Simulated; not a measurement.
Molecular dynamics of BH4ClO2 (part 1 of 5)

System: BH4ClO2.
Method: RKS BLYP-D4/cc-pVDZ.

It belongs to a series of runs on one base structure; here: dynamics from the highest image of the converged band. Figures and captions count atoms from 1; the log counts them from 0 in places.

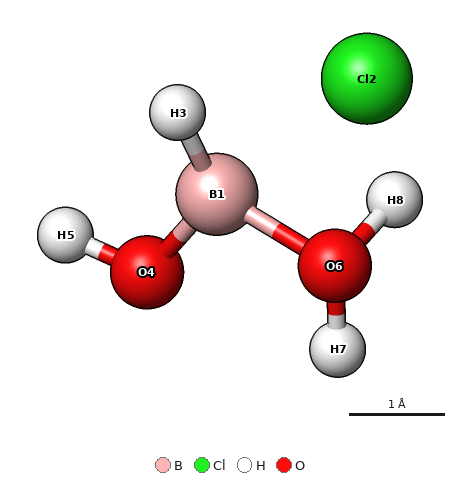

Figure 1. The structure as given in the input (ball-and-stick view, seen at a tilt; atoms are numbered from 1 in the order of the input).

### The input
```yaml
crystal:
  periodic: [false, false, false]
  atoms:
    - { symbol: B, position_ang: [-0.178612, 0.235831, -0.004205] }
    - { symbol: Cl, position_ang: [0.050217, -0.171396, 2.282927] }
    - { symbol: H, position_ang: [0.879127, -0.174215, -0.396753] }
    - { symbol: O, position_ang: [-1.425115, -0.11922, -0.452959] }
    - { symbol: H, position_ang: [-1.434251, -1.00401, -0.864592] }
    - { symbol: O, position_ang: [-0.179588, 1.713897, 0.438464] }
    - { symbol: H, position_ang: [-1.105301, 2.047671, 0.376997] }
    - { symbol: H, position_ang: [-0.052878, 1.340441, 1.506519] }
basis:
  gaussian: { orbitals: cc-pVDZ }
hamiltonian:
  xc: blyp
  dispersion: d4
md:
  timestep: 0.5
  n_steps: 200
  ensemble: nve
  temperature: 100.0
  initial_velocities: maxwell_boltzmann
  seed: 10972
```

Run on 1 thread of Arm Neoverse V2, 24 GiB of memory available, shared host.

Launched with:
```bash
dft run input.yaml --threads 1 --pin off --max-ram 2048MiB --backend cpu --events-out ev --progress --plain --runs-dir out
```

### Log
```
Engine: dft, aarch64-unknown-linux-gnu
Functional definition: BLYP
  parameter beta = 0.0042
  parameter a = 0.04918
  parameter b = 0.132
  parameter c = 0.2533
  parameter d = 0.349
  exchange = b88_x(beta = beta)
  correlation = lyp_c(a = a, b = b, c = c, d = d)
920 factors; their error is unknown
mean field evaluation 1: about -17352.1990 eV, gradient 6.4e1 eV
mean field evaluation 2: about -17328.7965 eV, gradient 1.3e2 eV
mean field evaluation 4: about -17359.1087 eV, gradient 6.2e0 eV
mean field evaluation 8: about -17359.1914 eV, gradient 2.8e-1 eV
mean field evaluation 16: about -17359.1309 eV, gradient 5.3e-5 eV
mean field -17359.13086579 eV, -637.9362928761 hartree, gradient 5.3e-5 eV, S^2 0.000000; 0 other end points of the search recorded, 0 dependent functions left out
the calculation of the forces begins
reference -17359.13114436 eV, -637.9363031134 hartree; 21, 21 occupied and 59, 59 virtual orbitals, 920 factors
md step     0: t =     0.00 fs  T =   100.0 K  F+E_penalty+E_count = -17359.41868898 eV  E_kin = 0.077556 eV  conserved = -17359.34113298 eV  (27 SCF iters)
these checks for a lower state are left out or cut short: starts, cluster_reference, orbital_swaps, neighbouring_geometries, increment
920 factors; their error is unknown
mean field -17359.12969499 eV, -637.9362498500 hartree, gradient 2.2e-5 eV, S^2 0.000000; 0 other end points of the search recorded, 0 dependent functions left out
the calculation of the forces begins
reference -17359.12997370 eV, -637.9362600926 hartree; 21, 21 occupied and 59, 59 virtual orbitals, 920 factors
md step     1: t =     0.50 fs  T =    98.5 K  F+E_penalty+E_count = -17359.41754498 eV  E_kin = 0.076428 eV  conserved = -17359.34111742 eV  (31 SCF iters)
[... from here on the SCF iterations and repeated set-up lines of each step are left out, up to the last step ...]
md step     2: t =     1.00 fs  T =    94.6 K  F+E_penalty+E_count = -17359.41445522 eV  E_kin = 0.073378 eV  conserved = -17359.34107756 eV  (30 SCF iters)
md step     3: t =     1.50 fs  T =    89.0 K  F+E_penalty+E_count = -17359.41004440 eV  E_kin = 0.069019 eV  conserved = -17359.34102531 eV  (30 SCF iters)
md step     4: t =     2.00 fs  T =    82.7 K  F+E_penalty+E_count = -17359.40513630 eV  E_kin = 0.064162 eV  conserved = -17359.34097423 eV  (30 SCF iters)
md step     5: t =     2.50 fs  T =    76.9 K  F+E_penalty+E_count = -17359.40053862 eV  E_kin = 0.059603 eV  conserved = -17359.34093603 eV  (31 SCF iters)
md step     6: t =     3.00 fs  T =    72.1 K  F+E_penalty+E_count = -17359.39685705 eV  E_kin = 0.055939 eV  conserved = -17359.34091784 eV  (31 SCF iters)
md step     7: t =     3.50 fs  T =    68.9 K  F+E_penalty+E_count = -17359.39438074 eV  E_kin = 0.053460 eV  conserved = -17359.34092120 eV  (30 SCF iters)
md step     8: t =     4.00 fs  T =    67.2 K  F+E_penalty+E_count = -17359.39305689 eV  E_kin = 0.052114 eV  conserved = -17359.34094243 eV  (30 SCF iters)
md step     9: t =     4.50 fs  T =    66.5 K  F+E_penalty+E_count = -17359.39254928 eV  E_kin = 0.051575 eV  conserved = -17359.34097408 eV  (30 SCF iters)
md step    10: t =     5.00 fs  T =    66.2 K  F+E_penalty+E_count = -17359.39235703 eV  E_kin = 0.051350 eV  conserved = -17359.34100722 eV  (31 SCF iters)
md step    11: t =     5.50 fs  T =    65.7 K  F+E_penalty+E_count = -17359.39195755 eV  E_kin = 0.050924 eV  conserved = -17359.34103372 eV  (31 SCF iters)
md step    12: t =     6.00 fs  T =    64.3 K  F+E_penalty+E_count = -17359.39093589 eV  E_kin = 0.049888 eV  conserved = -17359.34104824 eV  (30 SCF iters)
md step    13: t =     6.50 fs  T =    61.9 K  F+E_penalty+E_count = -17359.38907109 eV  E_kin = 0.048022 eV  conserved = -17359.34104866 eV  (31 SCF iters)
md step    14: t =     7.00 fs  T =    58.5 K  F+E_penalty+E_count = -17359.38636956 eV  E_kin = 0.045334 eV  conserved = -17359.34103571 eV  (30 SCF iters)
md step    15: t =     7.50 fs  T =    54.2 K  F+E_penalty+E_count = -17359.38305190 eV  E_kin = 0.042040 eV  conserved = -17359.34101209 eV  (30 SCF iters)
md step    16: t =     8.00 fs  T =    49.7 K  F+E_penalty+E_count = -17359.37950799 eV  E_kin = 0.038526 eV  conserved = -17359.34098171 eV  (30 SCF iters)
md step    17: t =     8.50 fs  T =    45.5 K  F+E_penalty+E_count = -17359.37622985 eV  E_kin = 0.035280 eV  conserved = -17359.34095031 eV  (28 SCF iters)
md step    18: t =     9.00 fs  T =    42.3 K  F+E_penalty+E_count = -17359.37372116 eV  E_kin = 0.032797 eV  conserved = -17359.34092449 eV  (31 SCF iters)
md step    19: t =     9.50 fs  T =    40.6 K  F+E_penalty+E_count = -17359.37238936 eV  E_kin = 0.031478 eV  conserved = -17359.34091153 eV  (32 SCF iters)
md step    20: t =    10.00 fs  T =    40.6 K  F+E_penalty+E_count = -17359.37243598 eV  E_kin = 0.031520 eV  conserved = -17359.34091627 eV  (31 SCF iters)
md step    21: t =    10.50 fs  T =    42.3 K  F+E_penalty+E_count = -17359.37378379 eV  E_kin = 0.032845 eV  conserved = -17359.34093899 eV  (32 SCF iters)
md step    22: t =    11.00 fs  T =    45.3 K  F+E_penalty+E_count = -17359.37607344 eV  E_kin = 0.035099 eV  conserved = -17359.34097475 eV  (30 SCF iters)
md step    23: t =    11.50 fs  T =    48.6 K  F+E_penalty+E_count = -17359.37873896 eV  E_kin = 0.037724 eV  conserved = -17359.34101501 eV  (29 SCF iters)
md step    24: t =    12.00 fs  T =    51.7 K  F+E_penalty+E_count = -17359.38113946 eV  E_kin = 0.040089 eV  conserved = -17359.34105042 eV  (29 SCF iters)
md step    25: t =    12.50 fs  T =    53.7 K  F+E_penalty+E_count = -17359.38270522 eV  E_kin = 0.041632 eV  conserved = -17359.34107339 eV  (30 SCF iters)
md step    26: t =    13.00 fs  T =    54.1 K  F+E_penalty+E_count = -17359.38305913 eV  E_kin = 0.041980 eV  conserved = -17359.34107948 eV  (30 SCF iters)
md step    27: t =    13.50 fs  T =    52.9 K  F+E_penalty+E_count = -17359.38209074 eV  E_kin = 0.041023 eV  conserved = -17359.34106761 eV  (31 SCF iters)
md step    28: t =    14.00 fs  T =    50.2 K  F+E_penalty+E_count = -17359.37997681 eV  E_kin = 0.038937 eV  conserved = -17359.34103989 eV  (31 SCF iters)
md step    29: t =    14.50 fs  T =    46.6 K  F+E_penalty+E_count = -17359.37714979 eV  E_kin = 0.036148 eV  conserved = -17359.34100137 eV  (31 SCF iters)
md step    30: t =    15.00 fs  T =    42.9 K  F+E_penalty+E_count = -17359.37421646 eV  E_kin = 0.033257 eV  conserved = -17359.34095991 eV  (31 SCF iters)
md step    31: t =    15.50 fs  T =    39.9 K  F+E_penalty+E_count = -17359.37183140 eV  E_kin = 0.030906 eV  conserved = -17359.34092527 eV  (31 SCF iters)
md step    32: t =    16.00 fs  T =    38.2 K  F+E_penalty+E_count = -17359.37054046 eV  E_kin = 0.029633 eV  conserved = -17359.34090710 eV  (30 SCF iters)
md step    33: t =    16.50 fs  T =    38.3 K  F+E_penalty+E_count = -17359.37062810 eV  E_kin = 0.029716 eV  conserved = -17359.34091192 eV  (24 SCF iters)
md step    34: t =    17.00 fs  T =    40.1 K  F+E_penalty+E_count = -17359.37201584 eV  E_kin = 0.031076 eV  conserved = -17359.34094029 eV  (24 SCF iters)
md step    35: t =    17.50 fs  T =    42.9 K  F+E_penalty+E_count = -17359.37425604 eV  E_kin = 0.033270 eV  conserved = -17359.34098593 eV  (30 SCF iters)
md step    36: t =    18.00 fs  T =    45.9 K  F+E_penalty+E_count = -17359.37663525 eV  E_kin = 0.035599 eV  conserved = -17359.34103626 eV  (28 SCF iters)
md step    37: t =    18.50 fs  T =    48.1 K  F+E_penalty+E_count = -17359.37836730 eV  E_kin = 0.037290 eV  conserved = -17359.34107734 eV  (30 SCF iters)
md step    38: t =    19.00 fs  T =    48.6 K  F+E_penalty+E_count = -17359.37881531 eV  E_kin = 0.037718 eV  conserved = -17359.34109726 eV  (30 SCF iters)
md step    39: t =    19.50 fs  T =    47.2 K  F+E_penalty+E_count = -17359.37767856 eV  E_kin = 0.036589 eV  conserved = -17359.34108924 eV  (30 SCF iters)
md step    40: t =    20.00 fs  T =    43.9 K  F+E_penalty+E_count = -17359.37509150 eV  E_kin = 0.034036 eV  conserved = -17359.34105540 eV  (29 SCF iters)
md step    41: t =    20.50 fs  T =    39.4 K  F+E_penalty+E_count = -17359.37159893 eV  E_kin = 0.030595 eV  conserved = -17359.34100398 eV  (29 SCF iters)
md step    42: t =    21.00 fs  T =    34.9 K  F+E_penalty+E_count = -17359.36801820 eV  E_kin = 0.027069 eV  conserved = -17359.34094903 eV  (31 SCF iters)
md step    43: t =    21.50 fs  T =    31.3 K  F+E_penalty+E_count = -17359.36521545 eV  E_kin = 0.024309 eV  conserved = -17359.34090657 eV  (24 SCF iters)
md step    44: t =    22.00 fs  T =    29.6 K  F+E_penalty+E_count = -17359.36385883 eV  E_kin = 0.022970 eV  conserved = -17359.34088871 eV  (23 SCF iters)
md step    45: t =    22.50 fs  T =    30.1 K  F+E_penalty+E_count = -17359.36422877 eV  E_kin = 0.023329 eV  conserved = -17359.34089997 eV  (23 SCF iters)
md step    46: t =    23.00 fs  T =    32.5 K  F+E_penalty+E_count = -17359.36615064 eV  E_kin = 0.025216 eV  conserved = -17359.34093504 eV  (31 SCF iters)
md step    47: t =    23.50 fs  T =    36.2 K  F+E_penalty+E_count = -17359.36907743 eV  E_kin = 0.028096 eV  conserved = -17359.34098098 eV  (30 SCF iters)
md step    48: t =    24.00 fs  T =    40.3 K  F+E_penalty+E_count = -17359.37228902 eV  E_kin = 0.031266 eV  conserved = -17359.34102258 eV  (30 SCF iters)
md step    49: t =    24.50 fs  T =    43.9 K  F+E_penalty+E_count = -17359.37512645 eV  E_kin = 0.034078 eV  conserved = -17359.34104838 eV  (30 SCF iters)
md step    50: t =    25.00 fs  T =    46.6 K  F+E_penalty+E_count = -17359.37717003 eV  E_kin = 0.036116 eV  conserved = -17359.34105432 eV  (30 SCF iters)
md step    51: t =    25.50 fs  T =    48.0 K  F+E_penalty+E_count = -17359.37830537 eV  E_kin = 0.037262 eV  conserved = -17359.34104358 eV  (30 SCF iters)
md step    52: t =    26.00 fs  T =    48.6 K  F+E_penalty+E_count = -17359.37867980 eV  E_kin = 0.037657 eV  conserved = -17359.34102302 eV  (31 SCF iters)
md step    53: t =    26.50 fs  T =    48.5 K  F+E_penalty+E_count = -17359.37860016 eV  E_kin = 0.037601 eV  conserved = -17359.34099910 eV  (31 SCF iters)
md step    54: t =    27.00 fs  T =    48.3 K  F+E_penalty+E_count = -17359.37843431 eV  E_kin = 0.037459 eV  conserved = -17359.34097552 eV  (30 SCF iters)
md step    55: t =    27.50 fs  T =    48.5 K  F+E_penalty+E_count = -17359.37855222 eV  E_kin = 0.037599 eV  conserved = -17359.34095341 eV  (30 SCF iters)
md step    56: t =    28.00 fs  T =    49.5 K  F+E_penalty+E_count = -17359.37930402 eV  E_kin = 0.038371 eV  conserved = -17359.34093331 eV  (28 SCF iters)
md step    57: t =    28.50 fs  T =    51.7 K  F+E_penalty+E_count = -17359.38100693 eV  E_kin = 0.040090 eV  conserved = -17359.34091722 eV  (30 SCF iters)
md step    58: t =    29.00 fs  T =    55.5 K  F+E_penalty+E_count = -17359.38391344 eV  E_kin = 0.043005 eV  conserved = -17359.34090845 eV  (30 SCF iters)
md step    59: t =    29.50 fs  T =    60.9 K  F+E_penalty+E_count = -17359.38815828 eV  E_kin = 0.047248 eV  conserved = -17359.34091068 eV  (30 SCF iters)
md step    60: t =    30.00 fs  T =    68.0 K  F+E_penalty+E_count = -17359.39370212 eV  E_kin = 0.052776 eV  conserved = -17359.34092577 eV  (31 SCF iters)
md step    61: t =    30.50 fs  T =    76.5 K  F+E_penalty+E_count = -17359.40030467 eV  E_kin = 0.059352 eV  conserved = -17359.34095238 eV  (31 SCF iters)
md step    62: t =    31.00 fs  T =    85.8 K  F+E_penalty+E_count = -17359.40755270 eV  E_kin = 0.066569 eV  conserved = -17359.34098370 eV  (30 SCF iters)
md step    63: t =    31.50 fs  T =    95.3 K  F+E_penalty+E_count = -17359.41495897 eV  E_kin = 0.073948 eV  conserved = -17359.34101059 eV  (30 SCF iters)
md step    64: t =    32.00 fs  T =   104.6 K  F+E_penalty+E_count = -17359.42211113 eV  E_kin = 0.081089 eV  conserved = -17359.34102245 eV  (31 SCF iters)
md step    65: t =    32.50 fs  T =   113.2 K  F+E_penalty+E_count = -17359.42883732 eV  E_kin = 0.087826 eV  conserved = -17359.34101126 eV  (31 SCF iters)
md step    66: t =    33.00 fs  T =   121.7 K  F+E_penalty+E_count = -17359.43532918 eV  E_kin = 0.094354 eV  conserved = -17359.34097559 eV  (29 SCF iters, 3 dispersion substeps)
md step    67: t =    33.50 fs  T =   130.5 K  F+E_penalty+E_count = -17359.44216214 eV  E_kin = 0.101239 eV  conserved = -17359.34092305 eV  (30 SCF iters, 3 dispersion substeps)
md step    68: t =    34.00 fs  T =   140.9 K  F+E_penalty+E_count = -17359.45017550 eV  E_kin = 0.109306 eV  conserved = -17359.34086971 eV  (30 SCF iters, 3 dispersion substeps)
md step    69: t =    34.50 fs  T =   153.9 K  F+E_penalty+E_count = -17359.46022248 eV  E_kin = 0.119386 eV  conserved = -17359.34083609 eV  (29 SCF iters, 3 dispersion substeps)
md step    70: t =    35.00 fs  T =   170.2 K  F+E_penalty+E_count = -17359.47285763 eV  E_kin = 0.132018 eV  conserved = -17359.34083991 eV  (29 SCF iters, 3 dispersion substeps)
md step    71: t =    35.50 fs  T =   189.8 K  F+E_penalty+E_count = -17359.48807109 eV  E_kin = 0.147182 eV  conserved = -17359.34088905 eV  (29 SCF iters, 3 dispersion substeps)
md step    72: t =    36.00 fs  T =   211.7 K  F+E_penalty+E_count = -17359.50517382 eV  E_kin = 0.164196 eV  conserved = -17359.34097806 eV  (30 SCF iters, 3 dispersion substeps)
md step    73: t =    36.50 fs  T =   234.4 K  F+E_penalty+E_count = -17359.52288386 eV  E_kin = 0.181793 eV  conserved = -17359.34109097 eV  (29 SCF iters, 3 dispersion substeps)
md step    74: t =    37.00 fs  T =   255.8 K  F+E_penalty+E_count = -17359.53958213 eV  E_kin = 0.198376 eV  conserved = -17359.34120591 eV  (29 SCF iters, 3 dispersion substeps)
md step    75: t =    37.50 fs  T =   273.8 K  F+E_penalty+E_count = -17359.55365765 eV  E_kin = 0.212357 eV  conserved = -17359.34130093 eV  (28 SCF iters, 3 dispersion substeps)
md step    76: t =    38.00 fs  T =   286.9 K  F+E_penalty+E_count = -17359.56385267 eV  E_kin = 0.222495 eV  conserved = -17359.34135732 eV  (30 SCF iters, 3 dispersion substeps)
md step    77: t =    38.50 fs  T =   294.2 K  F+E_penalty+E_count = -17359.56955202 eV  E_kin = 0.228191 eV  conserved = -17359.34136059 eV  (29 SCF iters, 3 dispersion substeps)
md step    78: t =    39.00 fs  T =   296.2 K  F+E_penalty+E_count = -17359.57099374 eV  E_kin = 0.229692 eV  conserved = -17359.34130222 eV  (29 SCF iters, 3 dispersion substeps)
md step    79: t =    39.50 fs  T =   294.2 K  F+E_penalty+E_count = -17359.56937440 eV  E_kin = 0.228191 eV  conserved = -17359.34118366 eV  (29 SCF iters, 3 dispersion substeps)
md step    80: t =    40.00 fs  T =   291.1 K  F+E_penalty+E_count = -17359.56678798 eV  E_kin = 0.225765 eV  conserved = -17359.34102289 eV  (29 SCF iters, 3 dispersion substeps)
md step    81: t =    40.50 fs  T =   290.2 K  F+E_penalty+E_count = -17359.56591150 eV  E_kin = 0.225053 eV  conserved = -17359.34085803 eV  (30 SCF iters, 3 dispersion substeps)
md step    82: t =    41.00 fs  T =   294.8 K  F+E_penalty+E_count = -17359.56940064 eV  E_kin = 0.228660 eV  conserved = -17359.34074017 eV  (30 SCF iters, 3 dispersion substeps)
md step    83: t =    41.50 fs  T =   307.4 K  F+E_penalty+E_count = -17359.57911114 eV  E_kin = 0.238396 eV  conserved = -17359.34071466 eV  (30 SCF iters, 3 dispersion substeps)
md step    84: t =    42.00 fs  T =   328.3 K  F+E_penalty+E_count = -17359.59542788 eV  E_kin = 0.254629 eV  conserved = -17359.34079859 eV  (30 SCF iters, 3 dispersion substeps)
md step    85: t =    42.50 fs  T =   355.9 K  F+E_penalty+E_count = -17359.61702606 eV  E_kin = 0.276056 eV  conserved = -17359.34097002 eV  (30 SCF iters, 3 dispersion substeps)
md step    86: t =    43.00 fs  T =   386.9 K  F+E_penalty+E_count = -17359.64121461 eV  E_kin = 0.300037 eV  conserved = -17359.34117761 eV  (30 SCF iters, 3 dispersion substeps)
md step    87: t =    43.50 fs  T =   416.9 K  F+E_penalty+E_count = -17359.66472044 eV  E_kin = 0.323357 eV  conserved = -17359.34136374 eV  (30 SCF iters, 3 dispersion substeps)
md step    88: t =    44.00 fs  T =   442.4 K  F+E_penalty+E_count = -17359.68457430 eV  E_kin = 0.343088 eV  conserved = -17359.34148624 eV  (30 SCF iters, 3 dispersion substeps)
md step    89: t =    44.50 fs  T =   460.6 K  F+E_penalty+E_count = -17359.69877920 eV  E_kin = 0.357253 eV  conserved = -17359.34152637 eV  (30 SCF iters, 3 dispersion substeps)
md step    90: t =    45.00 fs  T =   470.8 K  F+E_penalty+E_count = -17359.70662515 eV  E_kin = 0.365139 eV  conserved = -17359.34148607 eV  (30 SCF iters, 3 dispersion substeps)
md step    91: t =    45.50 fs  T =   473.6 K  F+E_penalty+E_count = -17359.70868493 eV  E_kin = 0.367305 eV  conserved = -17359.34137968 eV  (30 SCF iters, 3 dispersion substeps)
md step    92: t =    46.00 fs  T =   471.1 K  F+E_penalty+E_count = -17359.70660101 eV  E_kin = 0.365372 eV  conserved = -17359.34122855 eV  (30 SCF iters, 3 dispersion substeps)
md step    93: t =    46.50 fs  T =   466.4 K  F+E_penalty+E_count = -17359.70274851 eV  E_kin = 0.361690 eV  conserved = -17359.34105865 eV  (30 SCF iters, 3 dispersion substeps)
md step    94: t =    47.00 fs  T =   462.8 K  F+E_penalty+E_count = -17359.69981751 eV  E_kin = 0.358919 eV  conserved = -17359.34089884 eV  (27 SCF iters, 3 dispersion substeps)
md step    95: t =    47.50 fs  T =   463.6 K  F+E_penalty+E_count = -17359.70034565 eV  E_kin = 0.359567 eV  conserved = -17359.34077828 eV  (29 SCF iters, 3 dispersion substeps)
md step    96: t =    48.00 fs  T =   471.3 K  F+E_penalty+E_count = -17359.70625278 eV  E_kin = 0.365532 eV  conserved = -17359.34072092 eV  (29 SCF iters, 3 dispersion substeps)
md step    97: t =    48.50 fs  T =   487.0 K  F+E_penalty+E_count = -17359.71845792 eV  E_kin = 0.377717 eV  conserved = -17359.34074087 eV  (29 SCF iters, 3 dispersion substeps)
md step    98: t =    49.00 fs  T =   510.4 K  F+E_penalty+E_count = -17359.73665631 eV  E_kin = 0.395817 eV  conserved = -17359.34083931 eV  (30 SCF iters, 3 dispersion substeps)
md step    99: t =    49.50 fs  T =   539.4 K  F+E_penalty+E_count = -17359.75930596 eV  E_kin = 0.418302 eV  conserved = -17359.34100413 eV  (29 SCF iters, 3 dispersion substeps)
md step   100: t =    50.00 fs  T =   570.7 K  F+E_penalty+E_count = -17359.78383288 eV  E_kin = 0.442622 eV  conserved = -17359.34121069 eV  (29 SCF iters, 3 dispersion substeps)
md step   101: t =    50.50 fs  T =   600.4 K  F+E_penalty+E_count = -17359.80704081 eV  E_kin = 0.465618 eV  conserved = -17359.34142290 eV  (30 SCF iters, 3 dispersion substeps)
md step   102: t =    51.00 fs  T =   624.2 K  F+E_penalty+E_count = -17359.82570388 eV  E_kin = 0.484110 eV  conserved = -17359.34159419 eV  (30 SCF iters, 3 dispersion substeps)
md step   103: t =    51.50 fs  T =   639.1 K  F+E_penalty+E_count = -17359.83731039 eV  E_kin = 0.495638 eV  conserved = -17359.34167285 eV  (30 SCF iters, 3 dispersion substeps)
md step   104: t =    52.00 fs  T =   643.7 K  F+E_penalty+E_count = -17359.84086290 eV  E_kin = 0.499248 eV  conserved = -17359.34161516 eV  (30 SCF iters, 3 dispersion substeps)
md step   105: t =    52.50 fs  T =   639.7 K  F+E_penalty+E_count = -17359.83751783 eV  E_kin = 0.496110 eV  conserved = -17359.34140801 eV  (30 SCF iters, 3 dispersion substeps)
md step   106: t =    53.00 fs  T =   631.3 K  F+E_penalty+E_count = -17359.83071728 eV  E_kin = 0.489623 eV  conserved = -17359.34109400 eV  (30 SCF iters, 3 dispersion substeps)
md step   107: t =    53.50 fs  T =   625.0 K  F+E_penalty+E_count = -17359.82547039 eV  E_kin = 0.484695 eV  conserved = -17359.34077537 eV  (30 SCF iters, 3 dispersion substeps)
md step   108: t =    54.00 fs  T =   626.9 K  F+E_penalty+E_count = -17359.82675891 eV  E_kin = 0.486179 eV  conserved = -17359.34057965 eV  (30 SCF iters, 3 dispersion substeps)
md step   109: t =    54.50 fs  T =   640.8 K  F+E_penalty+E_count = -17359.83760714 eV  E_kin = 0.497013 eV  conserved = -17359.34059407 eV  (30 SCF iters, 3 dispersion substeps)
```

The BLYP-D4/cc-pVDZ dynamics run behind this (8 atoms in its input) took 6 min (wall time) on one thread of Arm Neoverse V2. The machine was shared, and the program was a development build.
